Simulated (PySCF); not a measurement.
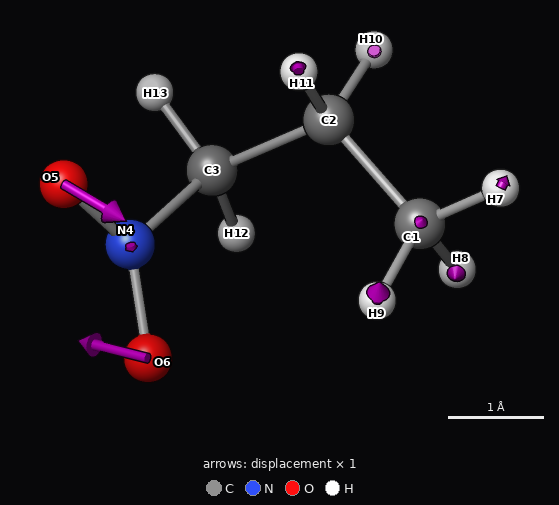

A relaxation of C3H7NO2. The starting structure is drawn; purple arrows show the displacements, at their true length. The two geometries are superimposed by the best rigid fit.

Style: ball-and-stick. Shown at a tilt.

The start comes from GFN2-xTB. Its atoms were then displaced at random by about 0.01 Å.

The calculation used PySCF, PBE0-D3(BJ)/def2-SVP geometry optimisation, gas phase. 

Which element moves most?

Oxygen: up to 0.96 Å, against 0.33 Å for hydrogen.

Describe the change and its energy.

The largest move after the best rigid fit is that of O6, 0.96 Å. Largest moves by element: O 0.96 Å, H 0.33 Å, C 0.12 Å, N 0.10 Å. Among the contacts that change: C1–C2 1.491 → 1.520 Å, N4–O5 1.188 → 1.209 Å, C2–H10 1.082 → 1.103 Å, C2–C3 1.524 → 1.512 Å. Among the angles between lasting bonds that change: C2–C3–N4 109.7° → 112.6°, H12–C3–H13 110.9° → 108.4°, C2–C1–H9 113.4° → 111.0°. Among other motions, groups turn about C3–N4 by about 50°. After 16 geometry steps the energy has fallen by 11.8 kJ/mol.

Run time: the PBE0-D3(BJ)/def2-SVP geometry optimisation behind this (13 atoms in its input) took 81 s of wall time on one thread of Arm Neoverse V1, with a peak memory of 0.52 GiB. The host was shared, so the time is rough.
